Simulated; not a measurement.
# C4, between Cu atomic chains under bias, part 2 of 3

Aim: the current at finite bias, with the potential solved under it.

DFT PBE, plane waves, PAW; relaxation of a junction, electrodes held but for their tips (the session's first sound run).

So far. Step 2 (Relaxation of the scattering region): The largest force component on a free atom ends at 0.052 eV/Å, under the limit of 0.07. The apex atoms end 7.47 Å apart, and their nearest bridge atoms lie at 1.81 Å (Cu–C) and 1.81 Å (Cu–C).

### Step 3. Current against voltage

This step: DFT PBE, plane waves, PAW; current against voltage, self-consistent under bias.

Vacuum beyond both ends lets the two leads hold different Fermi levels, and the density is solved anew at each bias. Each lead has 18 atoms, since a wire screens slowly.

Contents of input.yaml:

```yaml
crystal:
  lattice:
    - [6.0, 0.0, 0.0]
    - [0.0, 6.0, 0.0]
    - [0.0, 0.0, 99.982]
  atoms:
    - { symbol: Cu, position: [0.5, 0.5, 2.0e-10] }
    - { symbol: Cu, position: [0.5, 0.5, 0.0230041407] }
    - { symbol: Cu, position: [0.5, 0.5, 0.0460082812] }
    - { symbol: Cu, position: [0.5, 0.5, 0.0690124222] }
    - { symbol: Cu, position: [0.5, 0.5, 0.0920165632] }
    - { symbol: Cu, position: [0.5, 0.5, 0.1150207037] }
    - { symbol: Cu, position: [0.5, 0.5, 0.1380248442] }
    - { symbol: Cu, position: [0.5, 0.5, 0.1610289852] }
    - { symbol: Cu, position: [0.5, 0.5, 0.1840331257] }
    - { symbol: Cu, position: [0.5, 0.5, 0.2070372667] }
    - { symbol: Cu, position: [0.5, 0.5, 0.2300414072] }
    - { symbol: Cu, position: [0.5, 0.5, 0.2530455482] }
    - { symbol: Cu, position: [0.5, 0.5, 0.2760496887] }
    - { symbol: Cu, position: [0.5, 0.5, 0.2990538297] }
    - { symbol: Cu, position: [0.5, 0.5, 0.3220579702] }
    - { symbol: Cu, position: [0.5, 0.5, 0.3450621112] }
    - { symbol: Cu, position: [0.5, 0.5, 0.3687706348] }
    - { symbol: Cu, position: [0.5, 0.5, 0.3926329954] }
    - { symbol: C, position: [0.5, 0.5, 0.4107313393] }
    - { symbol: C, position: [0.5, 0.5, 0.4233088481] }
    - { symbol: C, position: [0.5, 0.5, 0.4366659474] }
    - { symbol: C, position: [0.5, 0.5, 0.4492434561] }
    - { symbol: Cu, position: [0.5, 0.5, 0.4673418001] }
    - { symbol: Cu, position: [0.5, 0.5, 0.4912041606] }
    - { symbol: Cu, position: [0.5, 0.5, 0.5149126842] }
    - { symbol: Cu, position: [0.5, 0.5, 0.5379168252] }
    - { symbol: Cu, position: [0.5, 0.5, 0.5609209657] }
    - { symbol: Cu, position: [0.5, 0.5, 0.5839251067] }
    - { symbol: Cu, position: [0.5, 0.5, 0.6069292472] }
    - { symbol: Cu, position: [0.5, 0.5, 0.6299333882] }
    - { symbol: Cu, position: [0.5, 0.5, 0.6529375287] }
    - { symbol: Cu, position: [0.5, 0.5, 0.6759416697] }
    - { symbol: Cu, position: [0.5, 0.5, 0.6989458102] }
    - { symbol: Cu, position: [0.5, 0.5, 0.7219499512] }
    - { symbol: Cu, position: [0.5, 0.5, 0.7449540917] }
    - { symbol: Cu, position: [0.5, 0.5, 0.7679582322] }
    - { symbol: Cu, position: [0.5, 0.5, 0.7909623732] }
    - { symbol: Cu, position: [0.5, 0.5, 0.8139665142] }
    - { symbol: Cu, position: [0.5, 0.5, 0.8369706547] }
    - { symbol: Cu, position: [0.5, 0.5, 0.8599747952] }
kpoints:
  mp_grid: { grid: [1, 1, 1] }
scf:
  occupations: { method: fermi_dirac, width: 0.1 }
hamiltonian:
  xc: pbe
output:
  current_voltage:
    leads: [[11, 12], [27, 28]]
    bias: [0.3, 0.6, 1.0, 1.5]
    electrode_ends: [17, 22]
    kmesh: [1, 1]
  write_potential: true
  write_density: true
  volumetric_format: npy
basis:
  ecutwfc: "340 eV"
```

Started as:

```bash
$ dft run input.yaml --threads 8 --pin off --max-ram 16384MiB --backend cpu --events-out ev --progress --plain --runs-dir out
```

Numbers of over 12 decimals in the logs are rounded to 6 here.

Output:

```text
[...]
Crystal: 40 atoms, lattice volume = 3599.352 Å³
Basis set: ecut = 340 eV, 51025 PW (Γ)
Bands: 420, of which v1, the nominal top of the filled ones, is band 350 counted from 1 (349 counted from 0)
Symmetry: 16 space group operations
[...]
k-points: 1
[...]
SCF iter   1: F=—  HF=-239436.433549 eV  |F-HF|=—  |Δ(HF+E_count)|=         —  Δρ=9.80e-3  dr2=4.47e1  ethr=1.77e-3  ⟨swp⟩=7.0  Hψ=1766  notcnv=0  defer=19
[...]
SCF iter  21: F=-239435.502613 eV  HF=-239435.502613 eV  |F-HF|=7.36e-8  |Δ(HF+E_count)|=   1.17e-7  Δρ=6.90e-7  dr2=2.47e-8  ethr=1.43e-11  ⟨swp⟩=14.0  Hψ=1755  notcnv=0
[...]
SCF 1 converged in 21 iterations: F = -239435.502613 eV  dr2 = 2.47e-8
[...]
bias +0 V, iteration  1: dr2 4.17e2 eV, mean Fermi level -2.2921 eV
bias +0 V, iteration  2: dr2 1.14e2 eV, mean Fermi level -2.6407 eV
bias +0 V, iteration  3: dr2 3.97e2 eV, mean Fermi level -2.3709 eV
bias +0 V, iteration  4: dr2 1.33e2 eV, mean Fermi level -2.5745 eV
bias +0 V, iteration  5: dr2 7.60e1 eV, mean Fermi level -2.5660 eV
bias +0 V, iteration  6: dr2 8.41e1 eV, mean Fermi level -2.5221 eV
bias +0 V, iteration  7: dr2 2.09e1 eV, mean Fermi level -2.5533 eV
bias +0 V, iteration  8: dr2 7.72e0 eV, mean Fermi level -2.5597 eV
bias +0 V, iteration  9: dr2 5.20e0 eV, mean Fermi level -2.5528 eV
bias +0 V, iteration 10: dr2 2.41e1 eV, mean Fermi level -2.5243 eV
bias +0 V, iteration 11: dr2 1.81e0 eV, mean Fermi level -2.5304 eV
bias +0 V, iteration 12: dr2 7.72e-1 eV, mean Fermi level -2.5182 eV
bias +0 V, iteration 13: dr2 7.03e-1 eV, mean Fermi level -2.5227 eV
bias +0 V, iteration 14: dr2 2.16e-1 eV, mean Fermi level -2.5130 eV
bias +0 V, iteration 15: dr2 2.04e-1 eV, mean Fermi level -2.5168 eV
bias +0 V, iteration 16: dr2 7.19e-2 eV, mean Fermi level -2.5139 eV
bias +0 V, iteration 17: dr2 4.14e-2 eV, mean Fermi level -2.5131 eV
bias +0 V, iteration 18: dr2 7.43e-2 eV, mean Fermi level -2.5128 eV
bias +0 V, iteration 19: dr2 3.38e-2 eV, mean Fermi level -2.5112 eV
bias +0 V, iteration 20: dr2 2.47e-2 eV, mean Fermi level -2.5103 eV
bias +0 V, iteration 21: dr2 1.26e-2 eV, mean Fermi level -2.5102 eV
bias +0 V, iteration 22: dr2 5.19e-3 eV, mean Fermi level -2.5112 eV
bias +0 V, iteration 23: dr2 1.23e-2 eV, mean Fermi level -2.5113 eV
bias +0 V, iteration 24: dr2 3.74e-3 eV, mean Fermi level -2.5117 eV
bias +0 V, iteration 25: dr2 1.67e-3 eV, mean Fermi level -2.5122 eV
bias +0 V, iteration 26: dr2 1.56e-3 eV, mean Fermi level -2.5124 eV
bias +0 V, iteration 27: dr2 1.54e-3 eV, mean Fermi level -2.5125 eV
bias +0 V, iteration 28: dr2 1.48e-3 eV, mean Fermi level -2.5128 eV
bias +0 V, iteration 29: dr2 8.45e-4 eV, mean Fermi level -2.5125 eV
bias +0 V, iteration 30: dr2 6.83e-4 eV, mean Fermi level -2.5123 eV
bias +0 V, iteration 31: dr2 7.87e-4 eV, mean Fermi level -2.5121 eV
bias +0 V, iteration 32: dr2 5.52e-4 eV, mean Fermi level -2.5122 eV
bias +0 V, iteration 33: dr2 1.26e-3 eV, mean Fermi level -2.5122 eV
bias +0 V, iteration 34: dr2 3.39e-4 eV, mean Fermi level -2.5124 eV
bias +0 V, iteration 35: dr2 4.04e-4 eV, mean Fermi level -2.5123 eV
bias +0 V, iteration 36: dr2 2.01e-4 eV, mean Fermi level -2.5124 eV
bias +0 V, iteration 37: dr2 1.19e-4 eV, mean Fermi level -2.5124 eV
bias +0 V, iteration 38: dr2 1.04e-4 eV, mean Fermi level -2.5123 eV
bias +0 V, iteration 39: dr2 8.55e-5 eV, mean Fermi level -2.5122 eV
bias +0 V, iteration 40: dr2 5.06e-5 eV, mean Fermi level -2.5123 eV
[...]
bias +1.5 V, iteration 88: dr2 2.12e-7 eV, mean Fermi level -2.5706 eV
bias +1.5 V, iteration 89: dr2 2.49e-7 eV, mean Fermi level -2.5706 eV
bias +1.5 V, iteration 90: dr2 1.95e-7 eV, mean Fermi level -2.5706 eV
bias +1.5 V, iteration 91: dr2 2.26e-7 eV, mean Fermi level -2.5706 eV
bias +1.5 V, iteration 92: dr2 8.02e-7 eV, mean Fermi level -2.5706 eV
bias +1.5 V, iteration 93: dr2 5.09e-7 eV, mean Fermi level -2.5706 eV
bias +1.5 V, iteration 94: dr2 2.42e-7 eV, mean Fermi level -2.5706 eV
bias +1.5 V, iteration 95: dr2 2.82e-7 eV, mean Fermi level -2.5706 eV
bias +1.5 V, iteration 96: dr2 1.62e-7 eV, mean Fermi level -2.5706 eV
bias +1.5 V, iteration 97: dr2 2.37e-7 eV, mean Fermi level -2.5706 eV
bias +1.5 V, iteration 98: dr2 1.51e-7 eV, mean Fermi level -2.5706 eV
bias +1.5 V, iteration 99: dr2 6.02e-8 eV, mean Fermi level -2.5706 eV
transmission: 6 of 58 steps passed
transmission: 17 of 58 steps passed
[...]
transmission: 61 of 61 steps passed
WARN: The output density's exchange-correlation potential varies sharply where the density is thin. Do not read a vacuum level from v_tot or v_xc, or from such a field of the output density. On a cell that repeats whose density bears no net charge and no dipole along the vacuum's axis use v_es (v_loc + v_h of the components); under efield.dipole_correction with no amplitude use v_es + v_field, which holds any externa [...]
SCF converged after 21 iterations
Free energy (F): -239435.502613 eV
[...]
Internal energy: -239433.665576 eV  (E = F + TS)
E sigma→0 (E₀):  -239434.584094 eV
Entropy (-TS):   -1.837037 eV (-45.926 meV/atom)
Fermi energy:    -2.631082 eV
[...]
--- Band table (eV) ---
  k-point 0: bands = [... 346 lower, -2.8336, -2.8310, -2.8310, -2.7301, -2.7301, -2.6505, -2.6465, -2.2992, ... 66 higher]
--- Current–voltage curve ---
  leads      : [11, 12] from 0.00 to 34.50 and [27, 28] from 51.48 to 85.98 Å, reservoirs outside 21.95 and 64.03
  electrodes : end at 39.26 and 46.73 Å
  density    : 469 bands, filled at a thermal energy of 2.585e-2 eV; current at 300 K
  bias (V)   current (A)   every other point   every other energy   edges, levels   drop (V)   electrons moved   misfit (meV)   iterations
        +0      0.0000e0                   -             0.0000e0        0.0000e0     +0.000            0.00e0          129.9   63
      +0.3     2.0093e-7                   -            2.0071e-7      7.8106e-10     +0.283           3.49e-3          137.4   78
[...]
+1     4.7700e-7                   -            4.7736e-7      8.9929e-10     +0.985           1.59e-2          142.6   61
[...]
At 0 V the conductance is 2.4664e-5 S, 6.8511e13 S/m².
```

Wall time 44 min (8 threads of Intel Xeon at 2.70GHz, shared host); peak memory 5.9 GiB; 4.6 h of CPU time.

The column dr2 measures how far the density is from self-consistency, as an energy; F and HF (Harris–Foulkes) agree once it is small.

Numbers from this step:

- conductance at zero bias: 0.3183 G₀
- current at the highest bias: 0.6167 μA
- largest misfit of the leads: 142.6 meV

Cell area 36.000 Å^2. Table of current through one cell by bias:

| bias (V) | current through one cell (μA) |
| --- | --- |
| 0.000 | 0 |
| 0.300 | 0.201 |
| 0.600 | 0.260 |
| 1.000 | 0.477 |
| 1.500 | 0.617 |

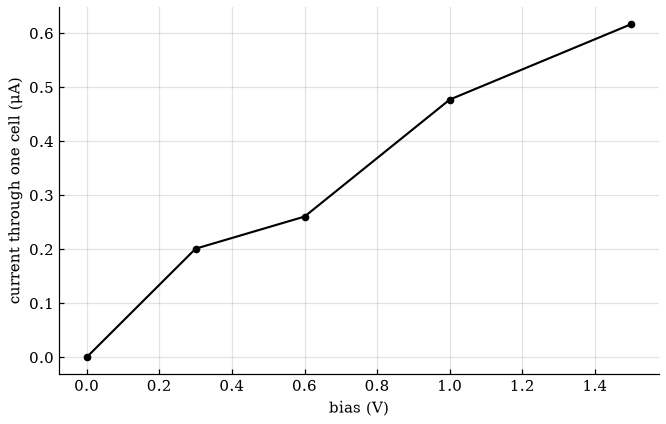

Current through one cell, plotted against bias.

Bias 0 V. The transmission and channels at 0 V by energy, zero at the mean Fermi level:

| energy (eV) | transmission | channels, lower lead | channels, upper lead |
| --- | --- | --- | --- |
| -0.259 | 0.196 | 4 | 4 |
| -0.233 | 0.230 | 4 | 4 |
| -0.207 | 0.280 | 4 | 4 |
| -0.181 | 0.335 | 4 | 4 |
| -0.155 | 0.374 | 4 | 4 |
| -0.129 | 0.369 | 4 | 4 |
| -0.103 | 0.329 | 4 | 4 |
| -0.078 | 0.305 | 4 | 4 |
| -0.052 | 0.427 | 4 | 4 |
| -0.026 | 1.90 | 4 | 4 |
| 0.000 | 0.0412 | 3 | 3 |
| 0.026 | 0.00420 | 3 | 3 |
| 0.052 | 0.00191 | 1 | 1 |
| 0.078 | 0.00175 | 1 | 1 |
| 0.103 | 0.00160 | 1 | 1 |
| 0.129 | 0.00147 | 1 | 1 |
| 0.155 | 0.00135 | 1 | 1 |
| 0.181 | 0.00125 | 1 | 1 |
| 0.207 | 0.00117 | 1 | 1 |
| 0.233 | 0.00109 | 1 | 1 |
| 0.259 | 0.00102 | 1 | 1 |

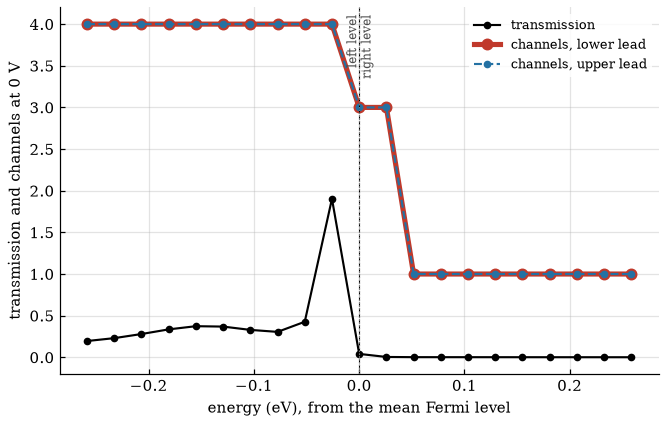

Transmission and channels at 0 V, plotted against energy.

Bias 0.6 V. Transmission and channels at 0.6 V against energy, zero at the mean Fermi level:

| energy (eV) | transmission | channels, lower lead | channels, upper lead |
| --- | --- | --- | --- |
| -0.491 | 0.363 | 4 | 4 |
| -0.465 | 0.373 | 4 | 4 |
| -0.388 | 0.256 | 6 | 4 |
| -0.310 | 0.0400 | 6 | 3 |
| -0.207 | 0.00351 | 6 | 1 |
| -0.103 | 0.00295 | 6 | 1 |
| 0.000 | 0.00239 | 4 | 1 |
| 0.103 | 0.00210 | 4 | 1 |
| 0.207 | 0.00175 | 4 | 1 |
| 0.310 | 0.00138 | 3 | 1 |
| 0.388 | 0.00116 | 1 | 1 |
| 0.491 | 9.6e-4 | 1 | 1 |

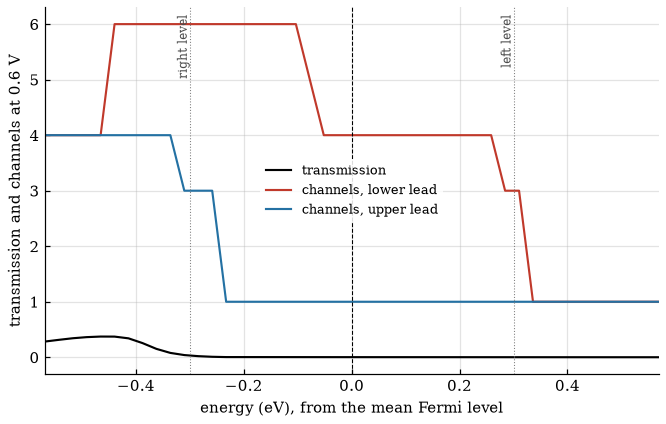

Transmission and channels at 0.6 V against energy.

Bias 1.5 V. Table of transmission and channels at 1.5 V by energy, zero at the mean Fermi level:

| energy (eV) | transmission | channels, lower lead | channels, upper lead |
| --- | --- | --- | --- |
| -1.008 | 0.00452 | 1 | 4 |
| -0.905 | 0.0106 | 1 | 4 |
| -0.853 | 0.767 | 3 | 4 |
| -0.801 | 0.149 | 3 | 4 |
| -0.698 | 0.00688 | 3 | 1 |
| -0.595 | 0.00467 | 3 | 1 |
| -0.491 | 0.00402 | 3 | 1 |
| -0.388 | 0.00393 | 3 | 1 |
| -0.310 | 0.00422 | 3 | 1 |
| -0.207 | 0.00567 | 4 | 1 |
| -0.103 | 0.00689 | 4 | 1 |
| 0.000 | 0.00468 | 5 | 1 |
| 0.103 | 0.00248 | 6 | 1 |
| 0.207 | 0.00212 | 6 | 1 |
| 0.310 | 0.00239 | 6 | 1 |
| 0.362 | 0.00238 | 6 | 1 |
| 0.388 | 0.00231 | 4 | 1 |
| 0.491 | 0.00206 | 4 | 1 |
| 0.595 | 0.00191 | 4 | 1 |
| 0.698 | 0.00158 | 4 | 1 |
| 0.801 | 0.00124 | 1 | 1 |
| 0.905 | 1.0e-3 | 1 | 1 |
| 1.008 | 8.3e-4 | 1 | 1 |

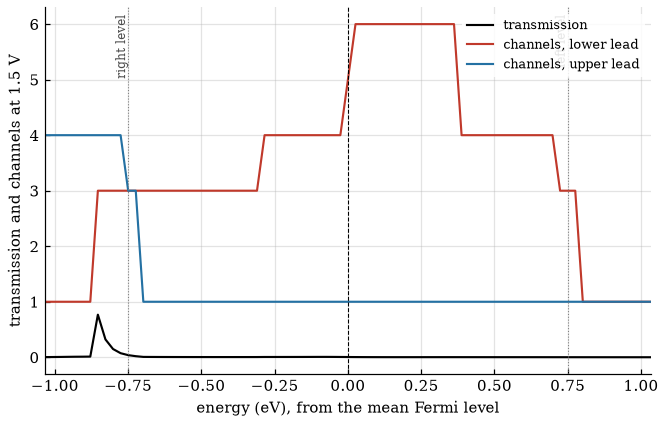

Transmission and channels at 1.5 V against energy.

Hartree potential energy less that at 0 V, planar mean against z:

| z (Å) | 0.3 V (eV) | 0.6 V (eV) | 1 V (eV) | 1.5 V (eV) |
| --- | --- | --- | --- | --- |
| 0 | 0.135 | 0.264 | 0.440 | 0.663 |
| 10 | 0.141 | 0.276 | 0.459 | 0.691 |
| 20 | 0.135 | 0.271 | 0.453 | 0.686 |
| 30 | 0.130 | 0.271 | 0.456 | 0.688 |
| 40 | 0.139 | 0.309 | 0.521 | 0.796 |
| 50 | -0.126 | -0.273 | -0.475 | -0.731 |
| 60 | -0.157 | -0.320 | -0.533 | -0.799 |
| 70 | -0.158 | -0.322 | -0.537 | -0.803 |
| 80 | -0.159 | -0.322 | -0.536 | -0.804 |
| 90 | -0.0828 | -0.169 | -0.277 | -0.413 |

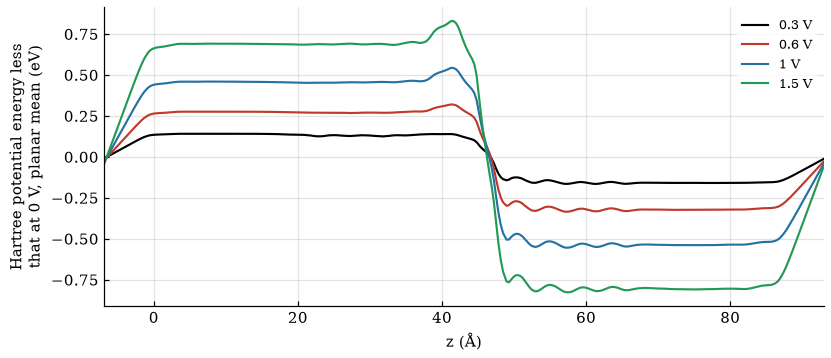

Hartree potential energy less that at 0 V, planar mean, plotted against z.

The electron density less that at 0 V, planar mean (0.3 V) oscillates, so the rows of the table below give means over windows of 10 Å about each position, cut where the curve ends. Its first 14 maxima inside the range that stand out by 2 % of the span (Å: e/Å³): -0.8: 7.4e-5, 20.8: 7.2e-5, 21.4: 3.7e-5, 22.9: 1.2e-5, 24.5: 4.8e-5, 25.4: 6.8e-5, 27.5: 3.0e-5, 28.8: 4.6e-5, 29.9: 9.8e-5, 30.9: 9.0e-6, 32.2: 5.5e-5, 33.6: 5.2e-5, 34.6: 5.2e-5, 35.8: 7.9e-6. Its first 14 minima: 20.2: -2.4e-5, 21.1: -1.9e-5, 22.6: -1.1e-4, 23.5: -7.4e-5, 24.8: -1.2e-7, 27.2: -8.1e-5, 27.8: -3.8e-5, 29.4: -2.3e-5, 30.2: -5.6e-5, 31.8: -1.1e-4, 32.5: -7.5e-5, 34.2: -2.5e-5, 34.9: -7.8e-5, 36.5: -3.7e-5.

Electron density less that at 0 V, planar mean against z; means over each step:

| z (Å) | 0.3 V (e/Å³) | 0.6 V (e/Å³) | 1 V (e/Å³) | 1.5 V (e/Å³) |
| --- | --- | --- | --- | --- |
| 0 | 1.3e-5 | 2.7e-5 | 4.4e-5 | 6.6e-5 |
| 10 | 1.4e-7 | 4.7e-8 | 5.8e-8 | -1.2e-7 |
| 20 | -2.8e-7 | -1.7e-7 | -4.5e-7 | -8.9e-7 |
| 30 | 2.1e-6 | -5.3e-8 | -1.4e-6 | -3.7e-6 |
| 40 | 2.7e-5 | 6.2e-5 | 1.1e-4 | 1.9e-4 |
| 50 | -2.7e-5 | -6.4e-5 | -1.2e-4 | -2.0e-4 |
| 60 | -7.3e-7 | 2.0e-6 | 5.0e-6 | 7.8e-6 |
| 70 | -3.1e-6 | -5.2e-6 | -7.2e-6 | -8.3e-6 |
| 80 | -3.9e-7 | -6.6e-7 | -6.0e-7 | -1.3e-6 |
| 90 | -1.6e-5 | -3.3e-5 | -5.4e-5 | -8.1e-5 |

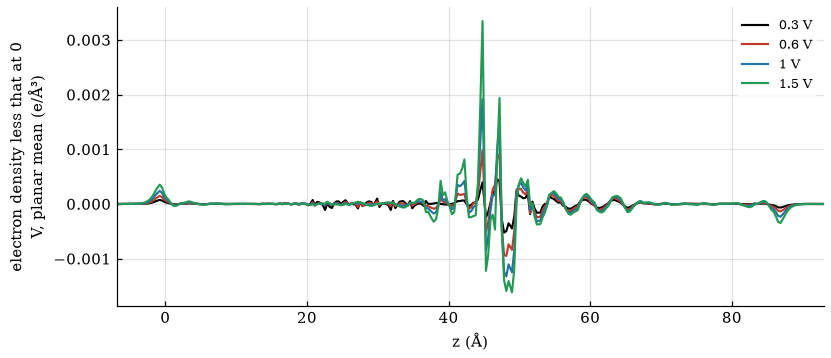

Electron density less that at 0 V, planar mean, plotted against z.

By hand: at 1.5 V the window reaches from -0.75 to 0.75 eV, and the mean transmission a spin over it is 0.00433. With sharp Fermi edges I = G0 × V × T̄ = 77.48 μS × 1.5 V × 0.00433 = 0.503 μA, against 0.617 μA from the program at 300 K. The two differ where T is steep or peaked near the window's edges, through thermal tails or peaks between the kept energies.

The zero-bias conductance is 0.318 G₀; current over voltage goes 0.00864 at +0.3 V, 0.00560 at +0.6 V, 0.00616 at +1 V and 0.00531 at +1.5 V in the same unit. The leads' misfit reaches 143 meV.

[end of part 2 of 3]

[Logs are printed without paths, hosts, clocks, repeated set-up lines and the standing remarks that a program may print on its own settings, such as how far it seeks lower states.]

[Hosts, paths, dates, database ids (printed as entryN), source tags and the programs' standing remarks are cut or masked in the printed files.]
